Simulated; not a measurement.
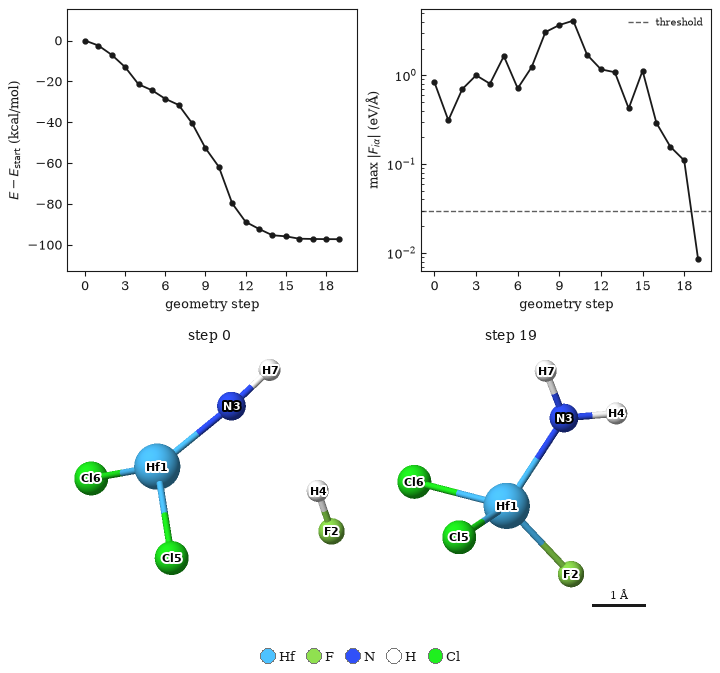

First and last geometry of a relaxation of HfNH$_{2}$Cl$_{2}$F, with the history of the run. The picture is a ball-and-stick view, seen at a tilt.

The run was meant to prepare an end point of a later path (reaction) calculation, from a guessed geometry; whether the relaxed structure still is that end point isn't judged here.

The calculation used an electronic-structure code, UKS B3LYP-D4/def2-SVP. (collinear spin; force threshold 0.03 eV/Å; at most 50 steps)

**What do the curves and the structures tell?**

It converged. After 19 geometry steps the energy has fallen by 97.2 kcal/mol. The largest force component goes from 0.83 to 0.0085 eV/Å. The largest moves after the best rigid fit, 1.48 Å, are those of F2 and H4. By element the largest moves are H 1.48 Å, F 1.46 Å, Hf 1.24 Å, N 0.64 Å, Cl 0.49 Å. Among the contacts that change: F2–H4 0.914 → 3.257 Å, Hf1–F2 3.613 → 1.907 Å, N3–H4 2.313 → 1.020 Å, Hf1–H4 3.106 → 2.732 Å. New bonds form, among them: Hf1–F2 (3.61 → 1.91 Å), N3–H4 (2.31 → 1.02 Å). Bonds break, among them: F2–H4 (0.91 → 3.26 Å). Among the angles between lasting bonds that change: Hf1–N3–H7 172.1° → 125.9°, Cl5–Hf1–Cl6 124.1° → 109.5°, N3–Hf1–Cl6 115.2° → 108.3°.

Limits of the set-up: the start holds two separate molecules, 2.3 Å apart at their closest, whose relative position is a soft coordinate.

Time and hardware: the B3LYP-D4/def2-SVP relaxation behind this (7 atoms in its input) needed 1.9 min of wall time on 4 threads of Arm Neoverse N1, with a peak memory of 0.37 GiB. The command was `dft run input.yaml --threads 4 --pin off --max-ram 5120MiB --backend cpu --events-out ev --progress --plain --runs-dir out`. The host was shared, so the time is rough. The program was a development build.
